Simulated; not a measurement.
System: Np¹²⁺ (Z = 93, 81 electrons), configuration [Xe] 4f14 5d10 6s2 6p1 (high spin). Method: scalar-relativistic Kohn-Sham, SCAN, spin-polarised, spherical densities, finite nucleus; computed with the in-house radial solver.

```
Z 93
configuration [Hg] 6p1
relativity scalar-relativistic
functional scan,scan
spin polarised
nucleus finite rms 5.7436 fm
c 137.035999084
```

Launched within a batch that task.json describes:
```bash
python run_ks.py task.json out
```

Wanted: the radial spin density.

The curve integrates to 1 unpaired electron, held by 6p (+1). Its largest value, 1.10 electrons/bohr, lies near r = 1.4 bohr. Regions of the opposite sign hold 0.0050 electrons in all, from the polarisation of filled shells.

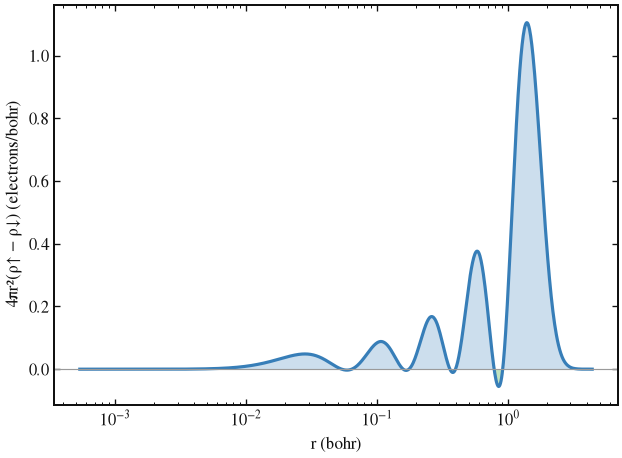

The run behind this took 0.26 s on one thread of Arm Neoverse V2. The host was shared with other jobs.
